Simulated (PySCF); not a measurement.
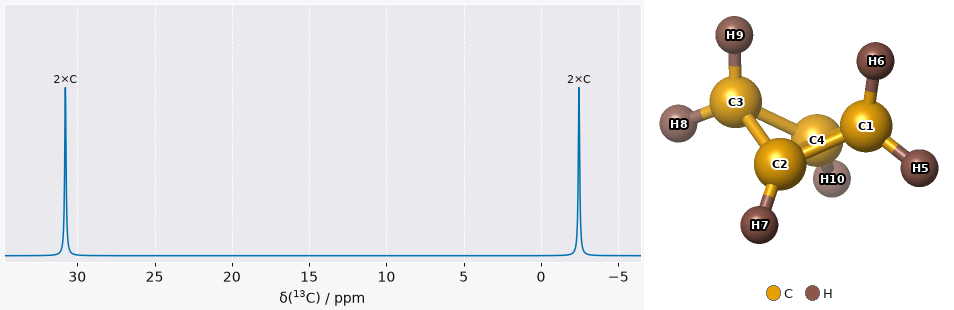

Spectrum and numbered structure of C₄H₆, SMILES C1[C@H]2C[C@@H]12. GIAO shifts, PBE0/pcSseg-1 (IEF-PCM dimethylsulfoxide) in PySCF, at a PBE0-D3(BJ)/def2-SVP geometry (no frequency check), against TMS for ¹³C computed at the same level. fully decoupled, line heights follow the number of nuclei, widths are arbitrary (no quadrupolar broadening); values of one conformer, averaged over methyl-type rotors and exact or near symmetry.

**Which atoms give which ¹³C line?**

| δ (ppm) | nuclei | atoms |
| --- | --- | --- |
| 30.8 | 2 | C1, C3 |
| −2.5 | 2 | C2, C4 |

The PBE0/pcSseg-1 NMR shielding run behind this (10 atoms in its input) needed 4.1 s of wall time on one thread of AMD EPYC 7B13, with a peak memory of 0.51 GiB. The host was shared, so the time is rough.
